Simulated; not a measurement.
# Electron bands of 1T-CaCl₂ bilayer

1T-CaCl₂ bilayer, a = 3.982 Å in the plane. The bands below were calculated with the LDA functional (a plane-wave cutoff of 420 eV and 12 × 12 × 1 k-points). Zero is the top of the valence band.

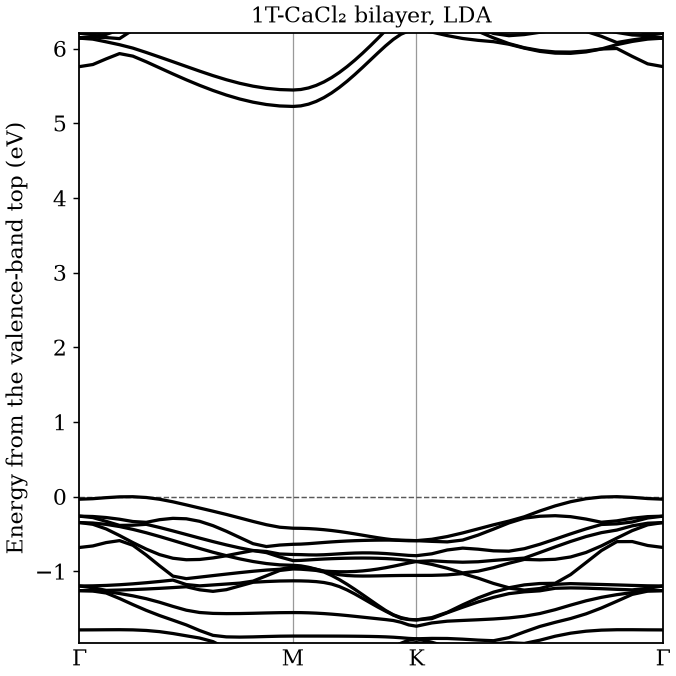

## Questions

1. Where on the path does the valence band peak?
2. Where is the bottom of the conduction band?
3. Is the gap on this path direct, and how large is it?

## Answers

1. Between Γ and K (about 19 % of the way from Γ). Another maximum, between Γ and M (about 25 % of the way from Γ), lies only 1 meV lower.
2. At M.
3. Indirect, 5.23 eV; the smallest vertical gap is 5.61 eV.

LDA as a rule gives too small a gap, so the measured one is probably larger.

Measured cost: 31 s on 2 threads of Intel Xeon 6975P-C (Granite Rapids), shared host (SCF, bands and DOS, LDA, CaCl2, 6 atoms, k-mesh 12×12×1, cutoff 420 eV).
